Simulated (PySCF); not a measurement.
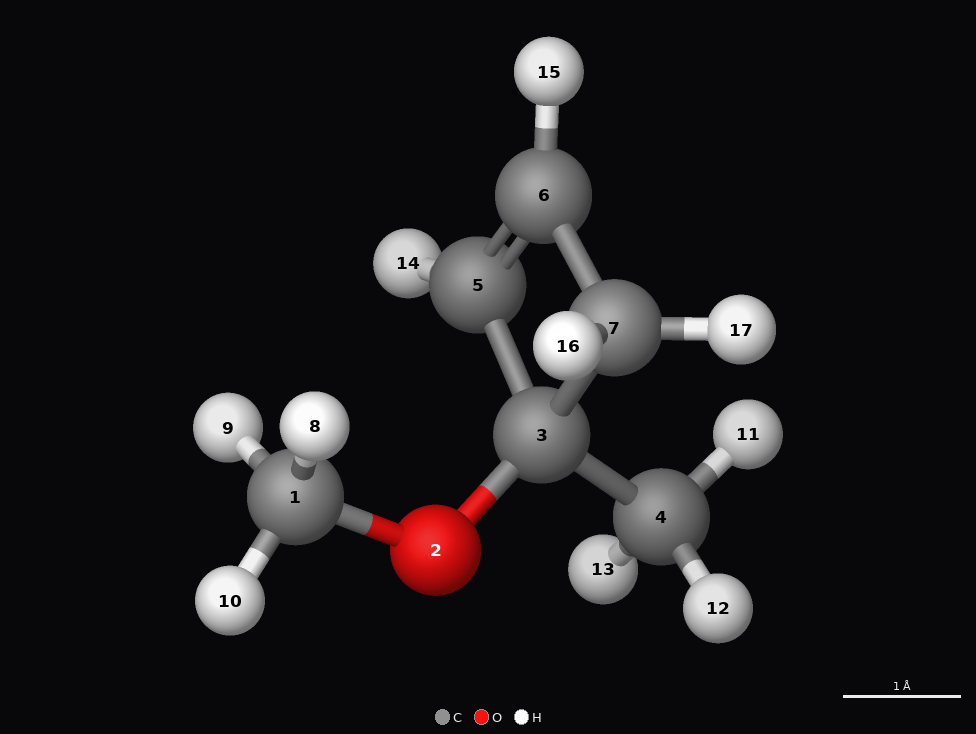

Geometry: an end point of a reaction path computed with GFN2-xTB.

Q: How are the neighbours of atom 6 arranged?

A: C6 has 3 neighbours (C5 at 1.33, C7 at 1.50, H15 at 1.08 Å); the arrangement is trigonal planar.

Q: What is the geometry at O2?

A: O2 has 2 neighbours (C1 at 1.41, C3 at 1.41 Å); the arrangement is bent.

Q: What is the geometry at C4?

A: C4 has 4 neighbours (C3 at 1.52, H11 at 1.09, H12 at 1.09, H13 at 1.09 Å); the arrangement is tetrahedral.

Q: How are the neighbours of atom 1 arranged?

A: C1 has 4 neighbours (O2 at 1.41, H8 at 1.10, H9 at 1.10, H10 at 1.09 Å); the arrangement is tetrahedral.

Q: Which bond is the longest?

A: C3–C7, 1.569 Å.

Q: What is the dihedral angle C4–C3–C5–C6?

A: 113° in size, that is anticlinal.

Run time: the PBE0/pcSseg-1 NMR shielding run behind this (17 atoms in its input) took 16 s on one thread of Intel Xeon Platinum 8559C, with a peak memory of 0.79 GiB. The host was shared, so the time is rough.
